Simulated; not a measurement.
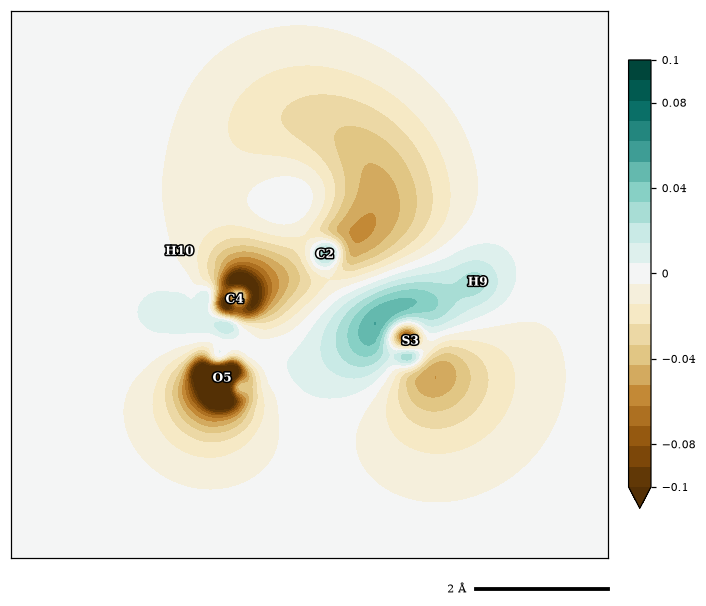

C$_{2}$H$_{5}$NOS. The LUMO on the plane of atoms C2, C4 and H10 (values in Å⁻³ᐟ²; the overall sign is arbitrary).

Computed with RKS B3LYP-D4/6-31G* in the program.

```xyz
10

N    -1.2340    0.0223    0.3154
C     0.1399   -0.3699    0.0173
S     1.1429   -0.5163    1.5506
C     0.8270    0.6324   -0.9048
O     1.8406    1.2404   -0.6571
H    -1.2570    0.9568    0.7200
H    -1.8076    0.0213   -0.5275
H     0.1025   -1.3376   -0.4994
H     0.2873   -1.3891    2.1235
H     0.2611    0.8084   -1.8495
```

What is the character of this orbital?

Answer. Its weight (Hirshfeld) is mainly on C4 (about 45 %) and O5 (about 35 %); π-antibonding (π*) across C4–O5. Its energy is −1.13 eV.

Timing: the B3LYP-D4/6-31G* relaxation behind this (10 atoms in its input) took 59 s (wall time) on one thread of Arm Neoverse V1, with a peak memory of 0.18 GiB. The host was shared with other jobs. The program was a development build.
